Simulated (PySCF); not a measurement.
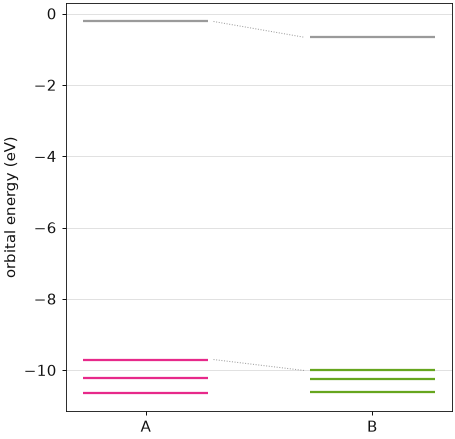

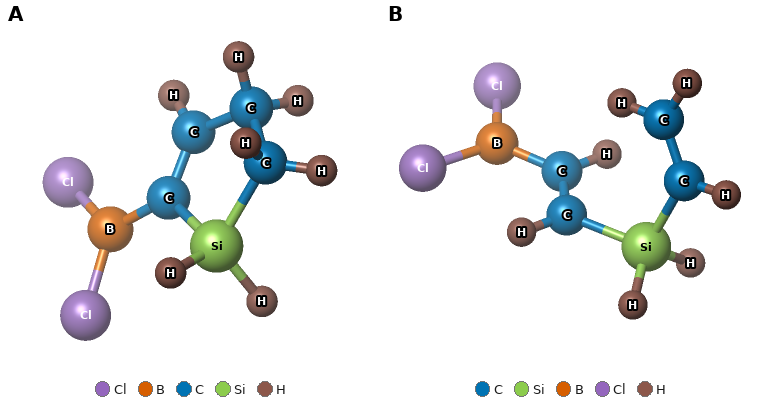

Related molecules: A is C₄H₇BCl₂Si, SMILES ClB(Cl)C1=CCC[SiH2]1; B is C₄H₇BCl₂Si, SMILES C=C[SiH2]/C=C/B(Cl)Cl. Frontier orbital energies, ωB97X-D/def2-SVPD, PySCF 2.14.0, at a GFN2-xTB geometry (no frequency check); drawn are at most three filled levels and, in grey, the LUMO with any level within 0.03 eV of it; dotted lines join the HOMOs and the LUMOs.

What does the change do to the frontier levels?

Answer. From A to B the HOMO falls by 0.31 eV and the LUMO falls by 0.44 eV, so the separation goes from 9.48 to 9.35 eV.

Caveats, for all or some of the runs: one conformer of a flexible molecule; the tight-binding geometry is rougher than a DFT one and adds to the error.

Run times: two timed runs behind this (TDDFT wB97X-D/def2-SVPD; inputs of 15 atoms) needed 1.7 min of wall time each, on one thread of Arm Neoverse N1. The hosts were shared with other jobs.
